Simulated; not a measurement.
**CH3F3MoOS: density, localisation and related maps**

```xyz
10

C     0.3358   -1.7911    0.0054
F    -0.7332    0.4855   -1.4646
F    -1.3278    2.7780   -0.5141
F    -0.4104    2.1308    1.7339
Mo   -0.2090    1.4190    0.0465
O     1.3761    1.6415   -0.3369
S    -0.3411   -0.6051    1.2001
H     1.3919   -1.5734   -0.2067
H    -0.2487   -1.7507   -0.9241
H     0.2495   -2.7857    0.4634
```

Geometry: PBE0-D4/def2-SVP; core potentials replace the inner electrons of Mo.

These are results of isolated molecule in a Gaussian basis; Kohn-Sham density functional theory, functional PBE0, not measurements.

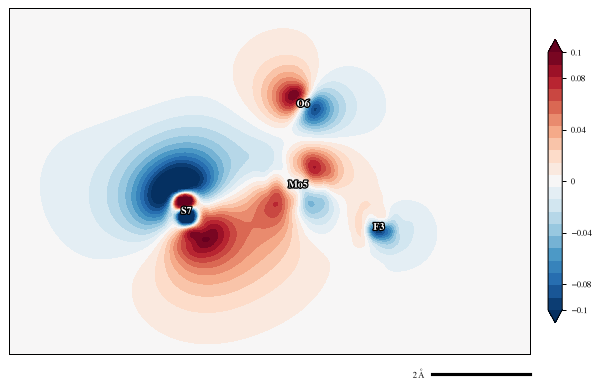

Figure 1. The LUMO on the plane of atoms O6, Mo5 and S7 (values in Å⁻³ᐟ²; the overall sign is arbitrary).

> Where does this orbital lie, and at what energy?

By Hirshfeld shares it lies mainly on Mo5 (about 65 %), F2 (about 10 %), F4 (about 10 %) and S7 (about 10 %). Its energy is −4.81 eV.

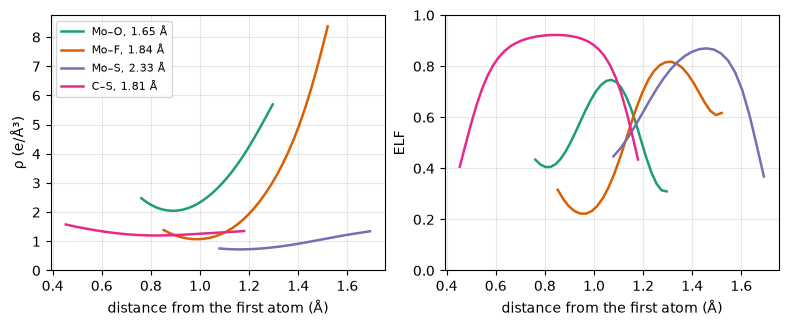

Figure 2. Electron density and electron localisation function along straight lines between neighbouring atoms. The curves leave out the atomic cores.

> Compare the contacts.

Mo–O (1.65 Å): ρ is about 2.2 e/Å³ halfway; the ELF peaks at about 0.75 in the valence shell of O, 0.6 Å from its nucleus, and is about 0.40 at the midpoint.
Mo–F (1.84 Å): ρ is about 1.1 e/Å³ halfway; the ELF peaks at about 0.80 in the valence shell of F, 0.5 Å from its nucleus, and drops to about 0.20 between the two atoms.
Mo–S (2.33 Å): the density is about 0.72 e/Å³ at the midpoint; the ELF peaks at about 0.85 in the valence shell of S, 0.9 Å from its nucleus, and is about 0.55 at the midpoint.
C–S (1.81 Å): ρ at the midpoint is about 1.2 e/Å³; the ELF peaks at about 0.90 between the atoms; a shared electron pair.

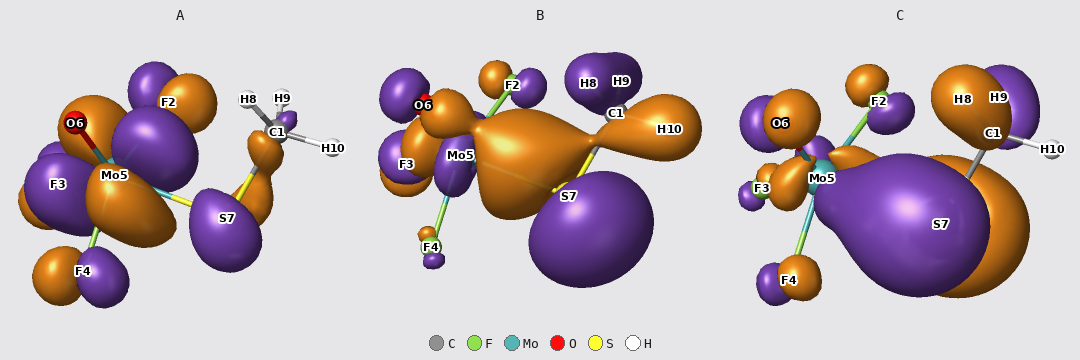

Figure 3. Three frontier orbitals at ±0.1 Å⁻³ᐟ² (orange and purple are the two phases), in no order.

> Order the three orbitals by energy and name them.

B is the HOMO−1 (−9.31 eV). Its weight (Hirshfeld) is mainly on S7 (about 60 %), Mo5 (about 15 %) and C1 (about 10 %). C is the HOMO (−8.07 eV). By Hirshfeld shares it lies mainly on S7 (about 70 %) and Mo5 (about 10 %); largely a lone pair of S7. A is the LUMO (−4.81 eV). It lies mainly on Mo5 (about 65 %), F2 (about 10 %), F4 (about 10 %) and S7 (about 10 %).

> What is the HOMO–LUMO gap?

3.26 eV between the orbital energies.

Time and hardware: the run behind this (10 atoms in its input) needed 7.8 s on 2 threads of Intel Xeon Platinum 8488C (Sapphire Rapids). The command was `dft run input.yaml --threads 2 --pin off --max-ram 6090MiB --events-out events.jsonl --progress --plain --runs-dir runs`. The host was shared, so the time is rough. The program was a development build.
